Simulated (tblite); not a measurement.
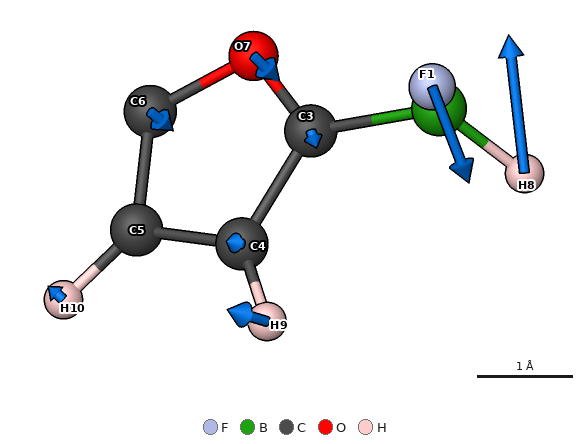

A relaxation of C4H3BFO (multiplicity 2). The starting structure is drawn; blue arrows show the displacements, at their true length. The two geometries are superimposed by the best rigid fit.

The picture is a ball-and-stick view, seen at a tilt.

All numbers below come from tblite 0.8.0, GFN2-xTB geometry optimisation, gas phase. 

Question: What did the optimiser do to the structure, and how much energy did it gain?

Answer: The largest move after the best rigid fit is that of an H atom, 1.48 Å. By element the largest moves are H 1.48 Å, F 1.14 Å, O 0.44 Å, C 0.37 Å, B 0.09 Å. Near-neighbour distances that change, for instance: B–F 1.444 → 1.322 Å, C–O 1.303 → 1.378 Å, B–C 1.574 → 1.528 Å, C–C 1.382 → 1.411 Å. Bond angles that change, for instance: B–C–C 121.7° → 131.9°, C–B–H 114.8° → 124.3°, B–C–O 128.6° → 120.7°. After 70 geometry steps the energy has fallen by 24.1 kcal/mol. The run took 0.23 s on 1 thread of Arm Neoverse V2, on a shared host.
